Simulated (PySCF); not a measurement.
# H2S2 (SMILES SS): levels of theory compared

Aim: a comparison of 6 runs (MP2/STO-3G, CCSDT(Q)/STO-3G, CCSDT/STO-3G, CISD/STO-3G, CCSD(T)/STO-3G, FCI/STO-3G) of H2S2. The job is set up through a Python script.

Program for the calculation: PySCF 2.14.0.

**1. The molecule**

H2S2 has 4 atoms, charge 0, and is taken as a singlet. As SMILES, `SS`. The S1–H3 distance was set to 2.963 Å, away from the relaxed value. At this shape the atoms don't form one bonded unit as the SMILES string has it.

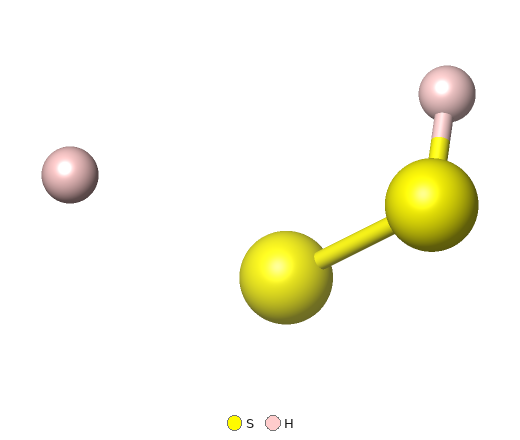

Viewed from a chosen angle; sulfur yellow, hydrogen pink.

**2. The energy at MP2/STO-3G (run 1)**

File input.py:

```python
from pyscf import gto, mp

system = gto.M(
    atom=[
    ('S', (1.996370, -0.113148, -0.661545)),
    ('S', (1.272110, 1.797622, -0.760875)),
    ('H', (-0.225420, -1.352590, 0.856880)),
    ('H', (0.592600, 1.696312, -1.919185)),
],
    max_memory=1860,
    verbose=4,
    charge=0,
    basis='sto-3g',
    spin=0,
)

mf = system.RHF()
mf.conv_tol = 1e-10
mf.kernel()
if not mf.converged:
    mf = mf.newton().run(mf.mo_coeff, mf.mo_occ)

pt = mp.MP2(mf, frozen=10).run()
e_tot = pt.e_tot
print('E = %.10f Eh' % e_tot)
```

Started as:

```
$ OMP_NUM_THREADS=1 python input.py
```

Standard output:

```text
PySCF version 2.14.0

[... 64 lines left out ...]
converged SCF energy = -787.186207071076
[... 1 line left out ...]
******** <class 'pyscf.mp.mp2.RMP2'> ********
nocc = 7, nmo = 10
frozen orbitals 10
E(RMP2) = -787.349904166742  E_corr = -0.163697095665669
E(SCS-RMP2) = -787.375729195598  E_corr = -0.189522124522267
E_corr(same-spin) = -0.00797814262677228
E_corr(oppo-spin) = -0.155718953038897
E = -787.3499041667 Eh
```

It took 0.81 s on 1 thread of Arm Neoverse V1, shared host; peak memory 0.12 GiB.

**3. The energy at CCSDT(Q)/STO-3G (run 2)**

File calc.py:

```python
from pyscf import gto, scf, cc

molecule = gto.M(
    atom=[
    ('S', (1.996370, -0.113148, -0.661545)),
    ('S', (1.272110, 1.797622, -0.760875)),
    ('H', (-0.225420, -1.352590, 0.856880)),
    ('H', (0.592600, 1.696312, -1.919185)),
],
    basis='sto-3g',
    verbose=3,
    max_memory=1860,
    spin=0,
)

mf = scf.RHF(molecule)
mf.conv_tol = 1e-10
mf.kernel()
if not mf.converged:
    mf = mf.newton().run(mf.mo_coeff, mf.mo_occ)

mycc = cc.CCSDT(mf, frozen=10)
mycc.kernel()
e_bracket, e_q = mycc.ccsdt_q()
e_tot = mycc.e_tot + e_q
print('Final energy', e_tot)
```

Started as:

```
$ OMP_NUM_THREADS=1 python calc.py
```

Standard output:

```text
converged SCF energy = -787.186207071076
_make_eris_incore_RCCSDT

WARN: A large `blksize` is being used, which may cause large memory consumption
      for storing contraction intermediates. If memory is sufficient, consider using
      `pyscf.cc.rccsdt_highm.RCCSDT` instead.

RCCSDT converged
E(RCCSDT) = -787.4283110635215   E_corr = -0.2421039924457027
E_corr(same-spin) = -0.00563888899597287
E_corr(oppo-spin) = -0.23646510344973
_make_eris_incore_RCCSDT
Final energy -787.4288854193719
```

Run time: 1.6 s. Hardware: 1 thread of Arm Neoverse V1, shared host; peak memory 0.1 GiB.

Runs 3 to 5 aren't shown in full; the table further down has their settings and results.

**4. A single-point energy at FCI/STO-3G (run 6)**

File input.py:

```python
from pyscf import gto, mcscf
from pyscf import fci

mol = gto.M(
    atom=[
    ('S', (1.996370, -0.113148, -0.661545)),
    ('S', (1.272110, 1.797622, -0.760875)),
    ('H', (-0.225420, -1.352590, 0.856880)),
    ('H', (0.592600, 1.696312, -1.919185)),
],
    basis='sto-3g',
    spin=0,
    verbose=4,
    max_memory=1860,
)

mf = mol.RHF()
mf.conv_tol = 1e-10
mf.kernel()
if not mf.converged:
    mf = mf.newton().run(mf.mo_coeff, mf.mo_occ)

cas = mcscf.CASCI(mf, mf.mo_coeff.shape[-1] - 10, (mol.nelec[0] - 10, mol.nelec[1] - 10))  # full CI above the frozen core
cas.fcisolver = fci.direct_spin0.FCI(mol)  # even spin states alone
cas.kernel()
print('<S^2> = %.4f' % cas.fcisolver.spin_square(cas.ci, cas.ncas, cas.nelecas)[0])
etot = cas.e_tot
print(f'total energy: {etot:.8f} hartree')
```

Started as:

```
$ OMP_NUM_THREADS=1 python input.py
```

Standard output:

```text
PySCF version 2.14.0

[... 64 lines left out ...]
converged SCF energy = -787.186207071076
[... 1 line left out ...]
******** <class 'pyscf.mcscf.casci.CASCI'> ********
CAS (7e+7e, 10o), ncore = 10, nvir = 0
natorb = False
canonicalization = True
sorting_mo_energy = False
******** <class 'pyscf.fci.direct_spin0.FCISolver'> ********
max. cycles = 100
conv_tol = 1e-10
davidson only = False
linear dependence = 1e-14
level shift = 0.001
max iter space = 12
nroots = 1
pspace_size = 400
spin = None
Density matrix diagonal elements [1.99470207 1.99220308 1.97247059 1.95706626 1.96708525 1.99063382
 1.2198477  0.8134255  0.05631021 0.03625552]
CASCI converged
CASCI E = -787.428911913151  E(CI) = -35.5147527582219  S^2 = 0.0000000
<S^2> = 0.0000
total energy: -787.42891191 hartree
```

Run time: 1 s. Hardware: 1 thread of Arm Neoverse V1, shared host; peak memory 0.12 GiB.

**5. Overview of the runs**

| run | level | energy (Eh) | dipole moment (D) of the reference | HOMO energy (eV) | LUMO energy (eV) | wall time |
| --- | --- | --- | --- | --- | --- | --- |
| 1 | MP2/STO-3G | -787.349904 | 1.52 | -4.51 | 1.53 | 0.81 s |
| 2 | CCSDT(Q)/STO-3G | -787.428885 | 1.52 | -4.51 | 1.53 | 1.6 s |
| 3 | CCSDT/STO-3G | -787.428311 | 1.52 | -4.51 | 1.53 | 1.1 s |
| 4 | CISD/STO-3G | -787.401930 | 1.52 | -4.51 | 1.53 | 0.74 s |
| 5 | CCSD(T)/STO-3G | -787.429612 | 1.52 | -4.51 | 1.53 | 0.85 s |
| 6 | FCI/STO-3G | -787.428912 | 1.52 | -4.51 | 1.53 | 1 s |

**6. What came out**

| quantity | value |
| --- | --- |
| run 6: total energy | -787.42891 Eh |
| run 6: dipole moment (Hartree–Fock density) | 1.52 D |
| run 6: HOMO energy (Hartree–Fock orbitals) | -4.51 eV |
| run 6: LUMO energy (Hartree–Fock orbitals) | 1.53 eV |
| run 6: HOMO–LUMO gap (Hartree–Fock orbitals) | 6.05 eV |
| run 6: correlation energy (10 core orbitals frozen) | -242.7 mEh |

Against full CI in this basis: MP2 +79.0 mEh; CCSDT(Q) +0.0 mEh; CCSDT +0.6 mEh; CISD +27.0 mEh; CCSD(T) -0.7 mEh. In runs 2, 3, 5 the T1 diagnostic is large, so a single reference may not serve. In runs 1, 2, 3, 4, 5, 6 the basis is minimal, so dipoles, gaps and forces are rough. All runs together took 6.2 s, the longest 1.6 s.
